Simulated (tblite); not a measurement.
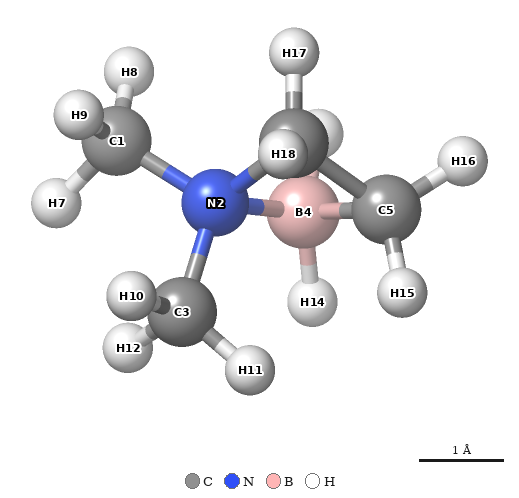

This is the input geometry for a relaxation of C4H12BN. The picture is a ball-and-stick view, seen at a tilt.

The calculation used GFN2-xTB geometry optimisation, gas phase in tblite.

```xyz
18

C    -1.1565    1.1328   -0.5859
N    -0.2794    0.1365   -0.0549
C    -1.0851   -0.8875    0.5950
B     0.7262   -0.4660   -1.0178
C     1.6280   -0.5284    0.3200
C     0.8014    0.6565    0.7382
H    -2.0560    0.5800   -0.9690
H    -0.7302    1.7469   -1.3829
H    -1.5255    1.7218    0.2870
H    -1.6343   -0.3731    1.4222
H    -0.5381   -1.7568    0.9432
H    -1.8022   -1.2291   -0.2070
H     1.2134    0.2454   -1.7933
H     0.5131   -1.5925   -1.3607
H     1.4828   -1.4533    0.8646
H     2.6846   -0.3060    0.0529
H     1.1530    1.6269    0.3233
H     0.5962    0.7520    1.8135
```

> What does the optimiser find from here?

After 52 geometry steps the energy has fallen by 101.9 kJ/mol. H15 moves most after the best rigid fit: 0.49 Å. Largest moves by element: H 0.49 Å, C 0.22 Å, B 0.19 Å, N 0.08 Å. Among the contacts that change: N2–B4 1.517 → 1.672 Å, N2–C6 1.438 → 1.480 Å, C3–H12 1.129 → 1.089 Å, C1–H7 1.123 → 1.090 Å. Bond angles that change, for instance: C5–B4–H14 107.5° → 119.2°, B4–C5–H16 108.9° → 119.1°, N2–B4–H13 117.3° → 108.0°. Cost: 0.42 s on 1 thread of Arm Neoverse N1, on a shared host.

Final geometry:

```xyz
18

C    -1.1495    1.1887   -0.6078
N    -0.3526    0.1033   -0.0619
C    -1.2091   -0.8451    0.6318
B     0.7655   -0.6512   -1.0501
C     1.7992   -0.4484    0.2005
C     0.7859    0.5287    0.7826
H    -1.8925    0.7847   -1.2947
H    -0.5051    1.8673   -1.1624
H    -1.6610    1.7445    0.1851
H    -1.7745   -0.3553    1.4318
H    -0.5980   -1.6372    1.0562
H    -1.9058   -1.2922   -0.0760
H     0.9639    0.0537   -1.9832
H     0.3982   -1.7438   -1.3265
H     1.9509   -1.3125    0.8457
H     2.7720   -0.0004    0.0156
H     1.0432    1.5622    0.5496
H     0.5607    0.4588    1.8523
```

After the run, drawn alike:

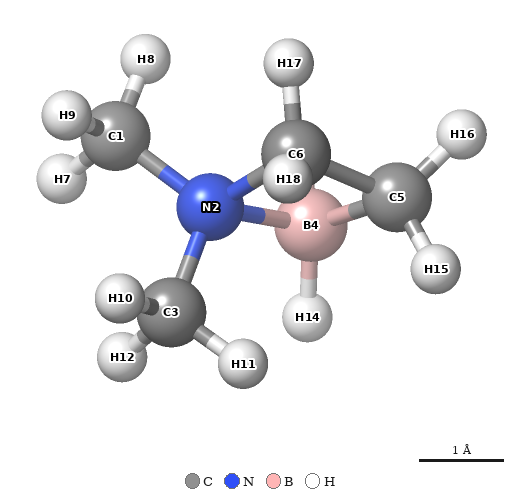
